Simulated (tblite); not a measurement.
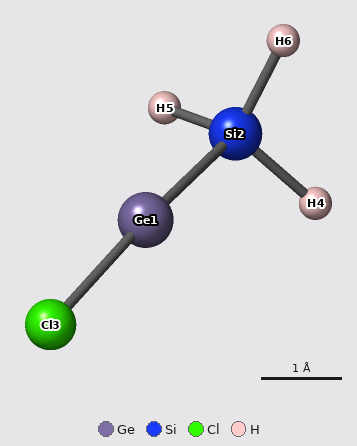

Fig. 1: The structure as given in the input (ball-and-stick view, seen at a tilt; atoms are numbered from 1 in the order of the input). Sticks mark near contacts.

## Geometry relaxation of GeSiH3Cl

- system: GeSiH3Cl, SMILES [SiH3][Ge][Cl]
- method: GFN2-xTB geometry optimisation, gas phase (tblite 0.8.0)

**Input**
```
{"job": {"kind": "relax", "xc": "GFN2-xTB", "basis": "xTB"}, "charge": 0, "multiplicity": 1}
Ge    -2.005226    -0.521905     0.790974
Si     0.076731     0.406469     0.401895
Cl    -3.786816    -1.722442     1.356243
H      0.704228     0.692094     1.661340
H      0.864800    -0.502694    -0.303165
H     -0.088767     1.605080    -0.345175
```

The first line tells a small driver script what to run in tblite; the rest is the geometry in Å.

Command:
```bash
OMP_NUM_THREADS=1 python <driver script> task.json out
```

**Log**
```
step      E/eV     max force
  0    -263.89135    3.900
  1    -264.28007    3.526
  2    -264.98035    2.495
  3    -265.36746    1.469
  4    -265.53490    1.167
  5    -265.60531    1.192
  6    -265.77949    0.995
  7    -265.85156    0.904
  8    -265.91843    0.931
  9    -265.97909    1.065
 10    -266.02457    0.935
 11    -266.06451    0.699
 12    -266.09158    0.748
 13    -266.12661    0.639
 14    -266.15629    0.672
 15    -266.19050    0.663
 16    -266.22983    0.760
 17    -266.26588    0.569
 18    -266.27923    0.420
 19    -266.28602    0.372
 20    -266.29433    0.386
 21    -266.30687    0.540
 22    -266.32438    0.651
 23    -266.34614    0.633
 24    -266.36937    0.443
 25    -266.38198    0.246
 26    -266.38531    0.163
 27    -266.38641    0.058
 28    -266.38657    0.035
 29    -266.38669    0.037
 30    -266.38688    0.053
 31    -266.38707    0.048
 32    -266.38716    0.025
 33    -266.38720    0.012
 34    -266.38720    0.007
```

**Trajectory as extended XYZ (Å, eV, eV/Å), 35 frames, from step=0 to step=34**
```
6
Properties=species:S:1:pos:R:3:forces:R:3 step=0 energy=-263.89135
Ge   -2.0052   -0.5219    0.7910   -2.8770   2.1820  -1.4740
Si    0.0767    0.4065    0.4019    1.5090  -0.9260   1.6210
Cl   -3.7868   -1.7224    1.3562   -0.2750  -1.7200   0.9820
H     0.7042    0.6921    1.6613    0.6470   0.5110   0.4230
H     0.8648   -0.5027   -0.3032    1.3850  -0.7480  -1.1000
H    -0.0888    1.6051   -0.3452   -0.3890   0.7010  -0.4530
6
Properties=species:S:1:pos:R:3:forces:R:3 step=1 energy=-264.28007
Ge   -2.0463   -0.4907    0.7699   -2.5400   1.9860  -1.4260
Si    0.0983    0.3932    0.4250    0.9100  -0.6960   0.6770
Cl   -3.7907   -1.7470    1.3703   -0.0030  -1.4260   0.8620
H     0.7135    0.6994    1.6674    0.8120   0.5510   0.7210
H     0.8846   -0.5134   -0.3189    1.0580  -0.4620  -0.8030
H    -0.0943    1.6151   -0.3516   -0.2370   0.0470  -0.0300
6
Properties=species:S:1:pos:R:3:forces:R:3 step=2 energy=-264.98035
Ge   -2.1549   -0.4063    0.7100   -1.8050   1.3810  -1.0280
Si    0.1408    0.3625    0.4603   -0.0710  -0.4920  -0.2750
Cl   -3.7929   -1.8088    1.4071    0.5600  -0.7020   0.4860
H     0.7462    0.7221    1.6953    0.7540   0.4240   0.6570
H     0.9312   -0.5348   -0.3546    0.5430  -0.0170  -0.2460
H    -0.1053    1.6219   -0.3561    0.0200  -0.5950   0.4060
6
Properties=species:S:1:pos:R:3:forces:R:3 step=3 energy=-265.36746
Ge   -2.2639   -0.3225    0.6501   -1.1860   0.6840  -0.5350
Si    0.1703    0.3311    0.4833   -0.6050  -0.2170  -0.5130
Cl   -3.7844   -1.8647    1.4416    0.9100  -0.0410   0.1140
H     0.7816    0.7451    1.7248    0.4880   0.1760   0.2200
H     0.9744   -0.5507   -0.3844    0.2110   0.2300   0.1480
H    -0.1130    1.6182   -0.3532    0.1820  -0.8310   0.5660
6
Properties=species:S:1:pos:R:3:forces:R:3 step=4 energy=-265.53490
Ge   -2.3722   -0.2453    0.5946   -0.6500   0.0560  -0.0960
Si    0.1845    0.3024    0.4978   -0.8230   0.0630  -0.4910
Cl   -3.7612   -1.9087    1.4701    1.0510   0.4720  -0.1870
H     0.8164    0.7651    1.7479    0.1960  -0.0920  -0.2290
H     1.0134   -0.5600   -0.4057   -0.0370   0.3620   0.4250
H    -0.1160    1.6031   -0.3426    0.2630  -0.8610   0.5780
6
Properties=species:S:1:pos:R:3:forces:R:3 step=5 energy=-265.60531
Ge   -2.4191   -0.2191    0.5752   -0.4380  -0.0850   0.0110
Si    0.1777    0.2936    0.4981   -0.7710   0.1040  -0.3520
Cl   -3.7371   -1.9159    1.4765    1.0210   0.5640  -0.2470
H     0.8300    0.7697    1.7501    0.0610  -0.1960  -0.3890
H     1.0265   -0.5580   -0.4065   -0.1180   0.3660   0.4770
H    -0.1131    1.5864   -0.3311    0.2450  -0.7530   0.4990
6
Properties=species:S:1:pos:R:3:forces:R:3 step=6 energy=-265.77949
Ge   -2.5398   -0.1645    0.5332    0.0970  -0.1880   0.1230
Si    0.1353    0.2770    0.4901   -0.3980  -0.1970   0.2470
Cl   -3.6452   -1.9103    1.4810    0.7910   0.5440  -0.2590
H     0.8609    0.7712    1.7370   -0.2750  -0.3980  -0.6320
H     1.0518   -0.5405   -0.3904   -0.2950   0.2870   0.4990
H    -0.0980    1.5237   -0.2888    0.0800  -0.0480   0.0220
6
Properties=species:S:1:pos:R:3:forces:R:3 step=7 energy=-265.85156
Ge   -2.5757   -0.1567    0.5259    0.3160   0.0630  -0.0080
Si    0.1015    0.2707    0.4849   -0.1840  -0.5970   0.6530
Cl   -3.5884   -1.8879    1.4724    0.5930   0.2700  -0.1140
H     0.8648    0.7611    1.7155   -0.3710  -0.4180  -0.5820
H     1.0504   -0.5238   -0.3682   -0.2970   0.1580   0.3970
H    -0.0878    1.4932   -0.2683   -0.0580   0.5240  -0.3460
6
Properties=species:S:1:pos:R:3:forces:R:3 step=8 energy=-265.91843
Ge   -2.5799   -0.1604    0.5279    0.4640   0.4850  -0.2470
Si    0.0673    0.2576    0.4881   -0.1650  -0.5780   0.7100
Cl   -3.5356   -1.8587    1.4594    0.3780  -0.1470   0.1160
H     0.8565    0.7429    1.6861   -0.3530  -0.3660  -0.3690
H     1.0369   -0.5056   -0.3395   -0.1910  -0.0420   0.2190
H    -0.0802    1.4807   -0.2599   -0.1330   0.6480  -0.4290
6
Properties=species:S:1:pos:R:3:forces:R:3 step=9 energy=-265.97909
Ge   -2.5748   -0.1526    0.5237    0.5460   0.8060  -0.4320
Si    0.0288    0.2351    0.5028   -0.2580  -0.1380   0.3280
Cl   -3.4760   -1.8340    1.4497    0.2010  -0.4860   0.3040
H     0.8422    0.7182    1.6515   -0.2400  -0.2570   0.0020
H     1.0199   -0.4888   -0.3070   -0.0810  -0.2590   0.0350
H    -0.0751    1.4788   -0.2585   -0.1680   0.3330  -0.2380
6
Properties=species:S:1:pos:R:3:forces:R:3 step=10 energy=-266.02457
Ge   -2.5726   -0.1260    0.5080    0.4900   0.7020  -0.3750
Si   -0.0042    0.2152    0.5194   -0.2590   0.2080  -0.1480
Cl   -3.4241   -1.8271    1.4500    0.1910  -0.4400   0.2780
H     0.8306    0.6966    1.6273   -0.1290  -0.1510   0.3230
H     1.0093   -0.4813   -0.2834   -0.1050  -0.3530  -0.0270
H    -0.0742    1.4792   -0.2591   -0.1880   0.0350  -0.0510
6
Properties=species:S:1:pos:R:3:forces:R:3 step=11 energy=-266.06451
Ge   -2.5646   -0.0858    0.4848    0.2970   0.3330  -0.1720
Si   -0.0388    0.1997    0.5330   -0.1050   0.4290  -0.5420
Cl   -3.3695   -1.8293    1.4558    0.2680  -0.1530   0.1140
H     0.8177    0.6734    1.6113   -0.0610  -0.0610   0.5520
H     0.9978   -0.4818   -0.2620   -0.2050  -0.3770  -0.0370
H    -0.0777    1.4805   -0.2608   -0.1950  -0.1710   0.0840
6
Properties=species:S:1:pos:R:3:forces:R:3 step=12 energy=-266.09158
Ge   -2.5479   -0.0592    0.4706    0.0700   0.0520  -0.0240
Si   -0.0576    0.1986    0.5334    0.0940   0.4600  -0.5820
Cl   -3.3375   -1.8336    1.4610    0.3440   0.0840  -0.0200
H     0.8065    0.6581    1.6120   -0.0830  -0.0370   0.5550
H     0.9859   -0.4905   -0.2512   -0.2550  -0.3520  -0.0410
H    -0.0845    1.4833   -0.2637   -0.1700  -0.2070   0.1130
6
Properties=species:S:1:pos:R:3:forces:R:3 step=13 energy=-266.12661
Ge   -2.5210   -0.0279    0.4547   -0.2640  -0.2490   0.1270
Si   -0.0745    0.2085    0.5231    0.3880   0.3520  -0.3650
Cl   -3.2959   -1.8380    1.4670    0.4250   0.3380  -0.1660
H     0.7889    0.6386    1.6257   -0.1800  -0.0400   0.4010
H     0.9652   -0.5110   -0.2408   -0.2720  -0.2890  -0.0590
H    -0.0977    1.4864   -0.2676   -0.0970  -0.1130   0.0610
6
Properties=species:S:1:pos:R:3:forces:R:3 step=14 energy=-266.15629
Ge   -2.5065   -0.0058    0.4433   -0.4360  -0.3960   0.2020
Si   -0.0797    0.2237    0.5079    0.5140   0.1180  -0.0080
Cl   -3.2554   -1.8369    1.4695    0.4430   0.4500  -0.2310
H     0.7720    0.6231    1.6459   -0.2750  -0.0530   0.1960
H     0.9447   -0.5340   -0.2352   -0.2390  -0.2300  -0.0860
H    -0.1101    1.4864   -0.2693   -0.0070   0.1120  -0.0730
6
Properties=species:S:1:pos:R:3:forces:R:3 step=15 energy=-266.19050
Ge   -2.5005    0.0140    0.4326   -0.4710  -0.4150   0.2130
Si   -0.0806    0.2418    0.4906    0.4660  -0.1960   0.3970
Cl   -3.1954   -1.8260    1.4679    0.3910   0.4270  -0.2230
H     0.7476    0.6034    1.6705   -0.3300  -0.0440   0.0010
H     0.9168   -0.5631   -0.2284   -0.1580  -0.1870  -0.1350
H    -0.1231    1.4866   -0.2712    0.1020   0.4150  -0.2530
6
Properties=species:S:1:pos:R:3:forces:R:3 step=16 energy=-266.22983
Ge   -2.5018    0.0315    0.4226   -0.3840  -0.2840   0.1430
Si   -0.0811    0.2562    0.4781    0.2630  -0.3540   0.6190
Cl   -3.1115   -1.8035    1.4615    0.2640   0.2430  -0.1250
H     0.7133    0.5777    1.6953   -0.3080  -0.0050  -0.1050
H     0.8805   -0.5973   -0.2189   -0.0500  -0.1700  -0.1940
H    -0.1345    1.4920   -0.2765    0.2150   0.5700  -0.3380
6
Properties=species:S:1:pos:R:3:forces:R:3 step=17 energy=-266.26588
Ge   -2.5135    0.0487    0.4119   -0.1810  -0.0600   0.0260
Si   -0.0825    0.2632    0.4755   -0.0380  -0.2000   0.4620
Cl   -3.0115   -1.7750    1.4528    0.0880  -0.0560   0.0390
H     0.6725    0.5494    1.7178   -0.2120   0.0480  -0.0900
H     0.8411   -0.6347   -0.2099    0.0150  -0.1390  -0.2090
H    -0.1412    1.5050   -0.2861    0.3280   0.4060  -0.2270
6
Properties=species:S:1:pos:R:3:forces:R:3 step=18 energy=-266.27923
Ge   -2.5263    0.0600    0.4043   -0.0460   0.0000   0.0000
Si   -0.0857    0.2627    0.4811   -0.1680  -0.0200   0.1440
Cl   -2.9594   -1.7640    1.4506    0.0050  -0.1650   0.0970
H     0.6512    0.5369    1.7272   -0.1310   0.0730  -0.0090
H     0.8236   -0.6542   -0.2086   -0.0300  -0.0680  -0.1520
H    -0.1384    1.5151   -0.2926    0.3710   0.1790  -0.0800
6
Properties=species:S:1:pos:R:3:forces:R:3 step=19 energy=-266.28602
Ge   -2.5338    0.0641    0.4014    0.0090   0.0020   0.0030
Si   -0.0886    0.2624    0.4859   -0.1810   0.0710  -0.0940
Cl   -2.9385   -1.7627    1.4516   -0.0210  -0.1810   0.1050
H     0.6399    0.5338    1.7320   -0.0830   0.0780   0.0440
H     0.8158   -0.6641   -0.2118   -0.0960   0.0080  -0.0790
H    -0.1299    1.5230   -0.2970    0.3710   0.0220   0.0220
6
Properties=species:S:1:pos:R:3:forces:R:3 step=20 energy=-266.29433
Ge   -2.5413    0.0657    0.4001    0.0370  -0.0070   0.0100
Si   -0.0941    0.2633    0.4898   -0.1260   0.1450  -0.3150
Cl   -2.9215   -1.7659    1.4549   -0.0290  -0.1700   0.0980
H     0.6267    0.5338    1.7373   -0.0480   0.0680   0.0730
H     0.8064   -0.6732   -0.2183   -0.1750   0.0970   0.0140
H    -0.1113    1.5330   -0.3017    0.3420  -0.1330   0.1200
6
Properties=species:S:1:pos:R:3:forces:R:3 step=21 energy=-266.30687
Ge   -2.5514    0.0654    0.3999    0.0410  -0.0240   0.0190
Si   -0.1049    0.2671    0.4907    0.0060   0.2210  -0.4930
Cl   -2.8983   -1.7738    1.4614   -0.0270  -0.1370   0.0780
H     0.6052    0.5356    1.7451   -0.0370   0.0370   0.0580
H     0.7886   -0.6841   -0.2281   -0.2550   0.1890   0.1230
H    -0.0742    1.5465   -0.3068    0.2710  -0.2870   0.2150
6
Properties=species:S:1:pos:R:3:forces:R:3 step=22 energy=-266.32438
Ge   -2.5647    0.0625    0.4014    0.0210  -0.0380   0.0240
Si   -0.1213    0.2766    0.4845    0.1910   0.2890  -0.5510
Cl   -2.8641   -1.7867    1.4717   -0.0150  -0.0880   0.0510
H     0.5713    0.5385    1.7556   -0.0540  -0.0150  -0.0180
H     0.7573   -0.6964   -0.2401   -0.3000   0.2550   0.2150
H    -0.0136    1.5622   -0.3110    0.1570  -0.4020   0.2780
6
Properties=species:S:1:pos:R:3:forces:R:3 step=23 energy=-266.34614
Ge   -2.5797    0.0570    0.4048   -0.0110  -0.0430   0.0230
Si   -0.1396    0.2934    0.4687    0.3380   0.3160  -0.4320
Cl   -2.8201   -1.8022    1.4842    0.0040  -0.0370   0.0220
H     0.5271    0.5405    1.7657   -0.0900  -0.0700  -0.1310
H     0.7130   -0.7068   -0.2499   -0.2740   0.2550   0.2450
H     0.0642    1.5746   -0.3114    0.0330  -0.4210   0.2720
6
Properties=species:S:1:pos:R:3:forces:R:3 step=24 energy=-266.36937
Ge   -2.5938    0.0507    0.4088   -0.0390  -0.0330   0.0160
Si   -0.1558    0.3167    0.4449    0.3340   0.2560  -0.1390
Cl   -2.7692   -1.8156    1.4961    0.0230   0.0030   0.0000
H     0.4788    0.5387    1.7703   -0.1140  -0.1020  -0.2190
H     0.6613   -0.7116   -0.2522   -0.1610   0.1520   0.1790
H     0.1437    1.5777   -0.3057   -0.0430  -0.2770   0.1650
6
Properties=species:S:1:pos:R:3:forces:R:3 step=25 energy=-266.38198
Ge   -2.6020    0.0503    0.4094   -0.0520  -0.0260   0.0110
Si   -0.1665    0.3362    0.4264    0.1770   0.1270   0.1140
Cl   -2.7196   -1.8187    1.5018    0.0200   0.0160  -0.0080
H     0.4416    0.5293    1.7672   -0.0940  -0.0870  -0.1930
H     0.6201   -0.7133   -0.2444   -0.0320   0.0060   0.0660
H     0.1913    1.5727   -0.2982   -0.0210  -0.0360   0.0110
6
Properties=species:S:1:pos:R:3:forces:R:3 step=26 energy=-266.38531
Ge   -2.6073    0.0534    0.4076   -0.0520  -0.0300   0.0130
Si   -0.1741    0.3479    0.4194    0.0950   0.0730   0.1100
Cl   -2.6771   -1.8163    1.5037    0.0030   0.0170  -0.0100
H     0.4145    0.5186    1.7657   -0.0480  -0.0600  -0.1150
H     0.5924   -0.7201   -0.2379    0.0080  -0.0290   0.0290
H     0.2165    1.5730   -0.2964   -0.0060   0.0290  -0.0270
6
Properties=species:S:1:pos:R:3:forces:R:3 step=27 energy=-266.38641
Ge   -2.6106    0.0527    0.4080   -0.0290   0.0040  -0.0070
Si   -0.1750    0.3557    0.4173    0.0150   0.0190   0.0390
Cl   -2.6557   -1.8139    1.5040   -0.0050  -0.0150   0.0080
H     0.3992    0.5125    1.7649    0.0010  -0.0380  -0.0330
H     0.5778   -0.7254   -0.2353    0.0140  -0.0170   0.0260
H     0.2293    1.5750   -0.2968    0.0040   0.0470  -0.0340
6
Properties=species:S:1:pos:R:3:forces:R:3 step=28 energy=-266.38657
Ge   -2.6125    0.0544    0.4069   -0.0160  -0.0100   0.0020
Si   -0.1759    0.3573    0.4176    0.0040   0.0190  -0.0100
Cl   -2.6475   -1.8131    1.5043   -0.0120  -0.0050   0.0020
H     0.3951    0.5095    1.7648    0.0150  -0.0300  -0.0040
H     0.5741   -0.7278   -0.2338    0.0070  -0.0030   0.0310
H     0.2317    1.5764   -0.2976    0.0020   0.0280  -0.0210
6
Properties=species:S:1:pos:R:3:forces:R:3 step=29 energy=-266.38669
Ge   -2.6121    0.0537    0.4072   -0.0100   0.0010  -0.0040
Si   -0.1743    0.3575    0.4184   -0.0140   0.0090  -0.0330
Cl   -2.6504   -1.8128    1.5039   -0.0100  -0.0140   0.0070
H     0.3969    0.5088    1.7642    0.0250  -0.0240   0.0150
H     0.5759   -0.7278   -0.2330    0.0040   0.0030   0.0310
H     0.2290    1.5772   -0.2986    0.0050   0.0240  -0.0170
6
Properties=species:S:1:pos:R:3:forces:R:3 step=30 energy=-266.38688
Ge   -2.6116    0.0535    0.4071   -0.0040   0.0000  -0.0020
Si   -0.1724    0.3576    0.4192   -0.0240   0.0050  -0.0470
Cl   -2.6557   -1.8132    1.5036   -0.0070  -0.0100   0.0060
H     0.4008    0.5073    1.7636    0.0270  -0.0150   0.0240
H     0.5795   -0.7276   -0.2312    0.0010   0.0100   0.0270
H     0.2244    1.5789   -0.3003    0.0070   0.0110  -0.0070
6
Properties=species:S:1:pos:R:3:forces:R:3 step=31 energy=-266.38707
Ge   -2.6114    0.0529    0.4072   -0.0020  -0.0040   0.0000
Si   -0.1713    0.3582    0.4190   -0.0260   0.0090  -0.0390
Cl   -2.6623   -1.8144    1.5038   -0.0010  -0.0020   0.0010
H     0.4056    0.5052    1.7624    0.0210  -0.0050   0.0220
H     0.5833   -0.7264   -0.2281    0.0020   0.0060   0.0130
H     0.2210    1.5811   -0.3022    0.0060  -0.0040   0.0030
6
Properties=species:S:1:pos:R:3:forces:R:3 step=32 energy=-266.38716
Ge   -2.6122    0.0523    0.4073   -0.0010  -0.0070   0.0020
Si   -0.1719    0.3596    0.4177   -0.0190   0.0080  -0.0150
Cl   -2.6635   -1.8154    1.5043    0.0020   0.0060  -0.0030
H     0.4068    0.5035    1.7618    0.0110   0.0000   0.0090
H     0.5836   -0.7257   -0.2260    0.0040   0.0000   0.0030
H     0.2222    1.5823   -0.3030    0.0040  -0.0060   0.0040
6
Properties=species:S:1:pos:R:3:forces:R:3 step=33 energy=-266.38720
Ge   -2.6133    0.0519    0.4074   -0.0020  -0.0050   0.0010
Si   -0.1734    0.3606    0.4166   -0.0090   0.0080   0.0010
Cl   -2.6619   -1.8157    1.5046    0.0020   0.0060  -0.0030
H     0.4061    0.5027    1.7613    0.0040   0.0010   0.0010
H     0.5825   -0.7254   -0.2249    0.0040  -0.0050  -0.0030
H     0.2249    1.5824   -0.3029    0.0010  -0.0040   0.0030
6
Properties=species:S:1:pos:R:3:forces:R:3 step=34 energy=-266.38720
Ge   -2.6140    0.0518    0.4074   -0.0010  -0.0030   0.0000
Si   -0.1742    0.3610    0.4163   -0.0030   0.0040   0.0050
Cl   -2.6604   -1.8155    1.5046    0.0010   0.0030  -0.0020
H     0.4056    0.5025    1.7612    0.0020   0.0000  -0.0020
H     0.5818   -0.7255   -0.2247    0.0020  -0.0030  -0.0020
H     0.2261    1.5822   -0.3027    0.0000  -0.0010   0.0000
```

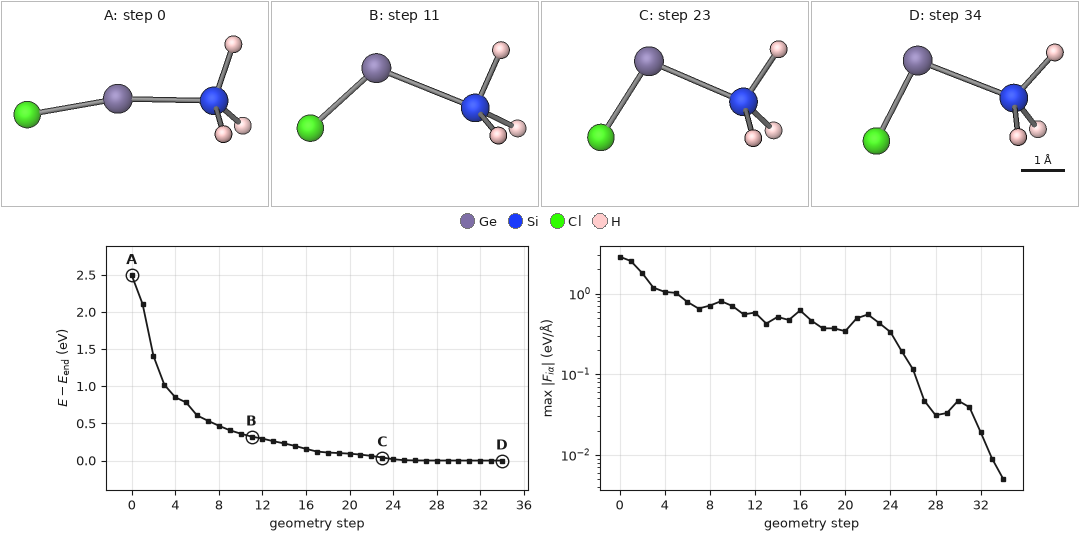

Fig. 2: Frames of the relaxation (ball-and-stick view, seen at a tilt) above the curves, on which the letters mark them (steps are counted from 0).

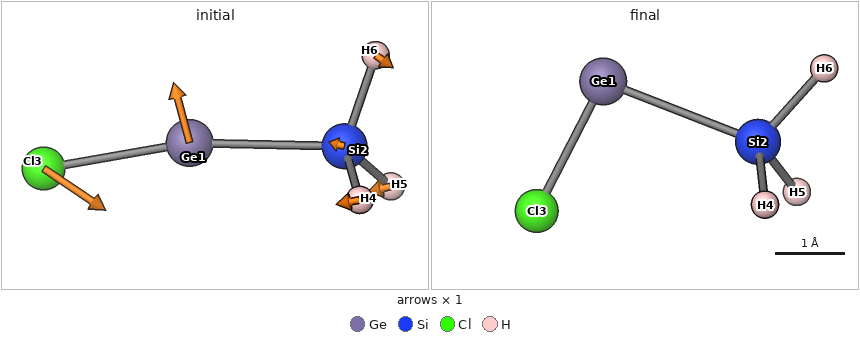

Fig. 3: Before (left) and after (right) the relaxation, at one scale (ball-and-stick view, seen at a tilt). The orange arrows give the displacements, at true length. The largest move after the best rigid fit is that of Cl3, 1.12 Å. Largest moves by element: Cl 1.12 Å, Ge 0.93 Å, H 0.38 Å, Si 0.25 Å. Among the contacts that change: Ge1–Si2 2.312 → 2.459 Å, Si2–H5 1.395 → 1.471 Å, Ge1–Cl3 2.221 → 2.166 Å, Si2–H6 1.422 → 1.473 Å. Among the angles that change: Si2–Ge1–Cl3 169.1° → 97.3°, Ge1–Si2–H5 109.4° → 114.6°, H4–Si2–H6 110.1° → 105.0°. Over 34 geometry steps the energy falls by 2.496 eV. The largest force component goes from 2.9 to 0.005 eV/Å. (Atoms are counted from 1 in the order of the input.)

**Summary**

- outcome: converged
- total energy: −266.3872 eV
- hardware: 1 CPU thread, shared host
- peak memory: 0.18 GiB

Cost: a run of the GFN2-xTB geometry optimisation behind this (6 atoms in its input) needed 0.68 s of wall time on one thread of Arm Neoverse N1. The machine was shared with other jobs.
